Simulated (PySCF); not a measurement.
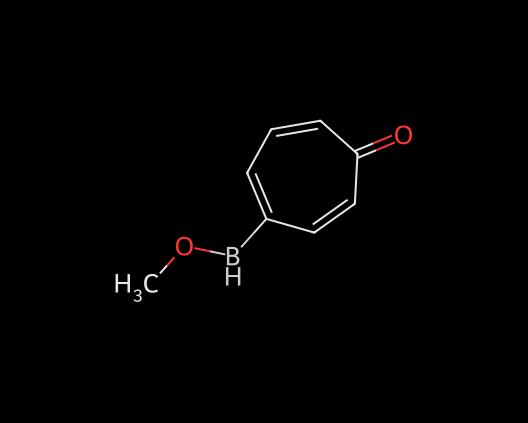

A structural formula.

Write the SMILES.

Answer. COBc1cccc(=O)cc1

Give the formula, hydrogens included.

Answer. C8H9BO2.

The parts below concern this one geometry. Atoms keep their numbers from picture to picture. The computed structure is the end point of a GFN2-xTB optimisation. No frequency run is at hand to confirm it as a minimum.

Bond orders

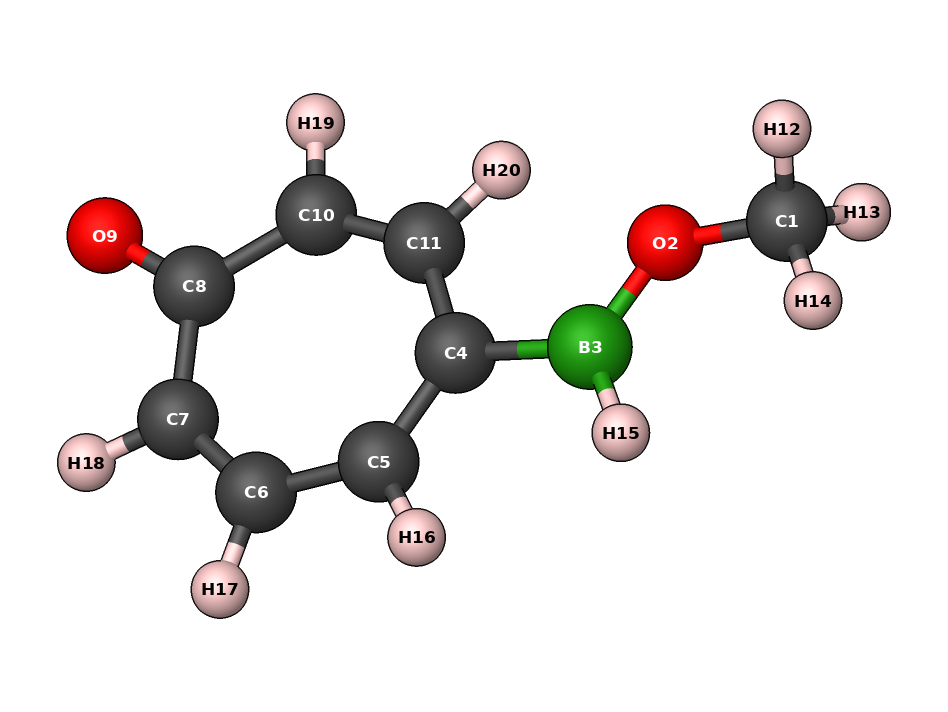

Every bond is drawn as one stick. No frequency run is at hand to confirm it as a minimum. Method: PBE0/pcSseg-1 (PySCF 2.14.0).

List the Mayer bond orders of C1–O2, O2–B3, B3–C4, C4–C5, C4–C11, C5–C6, C6–C7, C7–C8, C8–O9, C8–C10, C10–C11 (bonds between heavy atoms, one of each equivalent set). Atoms whose distances differ by more than 0.02 Å in this geometry are listed apart.

```
   bond  Mayer order  length (Å)
  C1–O2         0.88       1.403
  O2–B3         1.28       1.327
  B3–C4         0.90       1.581
  C4–C5         1.63       1.368
 C4–C11         1.21       1.433
  C5–C6         1.25       1.420
  C6–C7         1.65       1.352
  C7–C8         1.11       1.460
  C8–O9         1.79       1.227
 C8–C10         1.10       1.459
C10–C11         1.68       1.350
```

NMR shielding

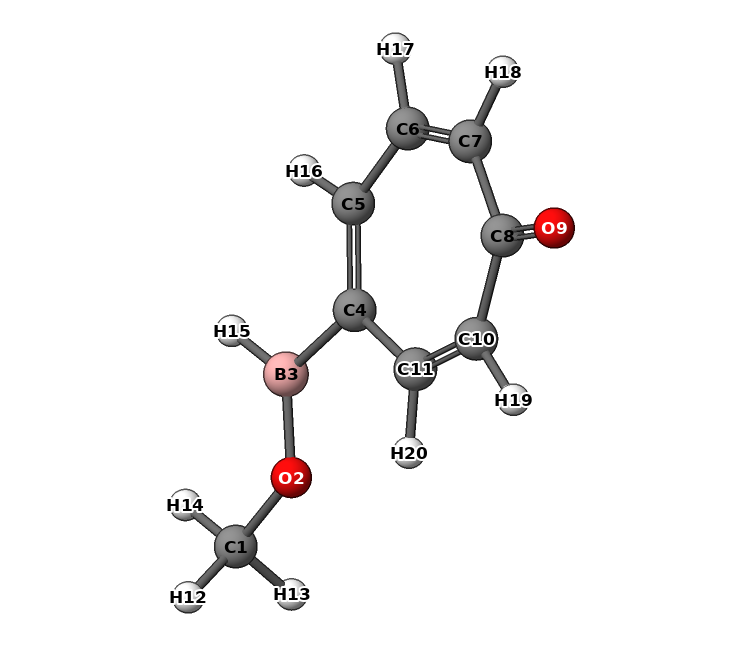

The questions are on isotropic NMR shieldings of the H atoms. No frequency run is at hand to confirm it as a minimum. Properties computed with GIAO PBE0/pcSseg-1 NMR shielding, non-relativistic, gas phase (PySCF 2.14.0).

List the isotropic NMR shieldings of the H atoms.

| atom | σ (ppm) |
| --- | --- |
| H12 | 27.20 |
| H13 | 27.20 |
| H14 | 27.35 |
| H15 | 26.45 |
| H16 | 24.27 |
| H17 | 24.41 |
| H18 | 24.49 |
| H19 | 24.51 |
| H20 | 23.74 |

Electronic properties

No frequency run is at hand to confirm it as a minimum. Level of theory: PBE0/pcSseg-1, gas phase (PySCF 2.14.0).

What is the dipole moment?

Answer. 5.91 D.

What is the HOMO energy (Kohn–Sham orbital)?

Answer. −6.87 eV.

Give the HOMO–LUMO gap at this level.

Answer. 4.32 eV.

Charges

The questions are on Mulliken charges. No frequency run is at hand to confirm it as a minimum. Level of theory: PBE0/pcSseg-1, gas phase (PySCF 2.14.0).

List the Mulliken charges.

```json
{"atom": "C1", "value (e)": "−0.01"}
{"atom": "O2", "value (e)": "−0.48"}
{"atom": "B3", "value (e)": "0.49"}
{"atom": "C4", "value (e)": "−0.28"}
{"atom": "C5", "value (e)": "−0.08"}
{"atom": "C6", "value (e)": "−0.04"}
{"atom": "C7", "value (e)": "−0.13"}
{"atom": "C8", "value (e)": "0.28"}
{"atom": "O9", "value (e)": "−0.41"}
{"atom": "C10", "value (e)": "−0.13"}
{"atom": "C11", "value (e)": "−0.05"}
{"atom": "H12", "value (e)": "0.12"}
{"atom": "H13", "value (e)": "0.12"}
{"atom": "H14", "value (e)": "0.11"}
{"atom": "H15", "value (e)": "−0.06"}
{"atom": "H16", "value (e)": "0.09"}
{"atom": "H17", "value (e)": "0.11"}
{"atom": "H18", "value (e)": "0.12"}
{"atom": "H19", "value (e)": "0.12"}
{"atom": "H20", "value (e)": "0.10"}
```

Mulliken values depend strongly on the basis set and can even reverse the polarity of a bond. The geometry is semi-empirical. Around B such bond lengths and angles can be off by a tenth of an ångström or more and by several degrees, and values that hang on the shape move with them.

The PBE0/pcSseg-1 NMR shielding run behind this (20 atoms in its input) took 50 s of wall time on one thread (processor not recorded).
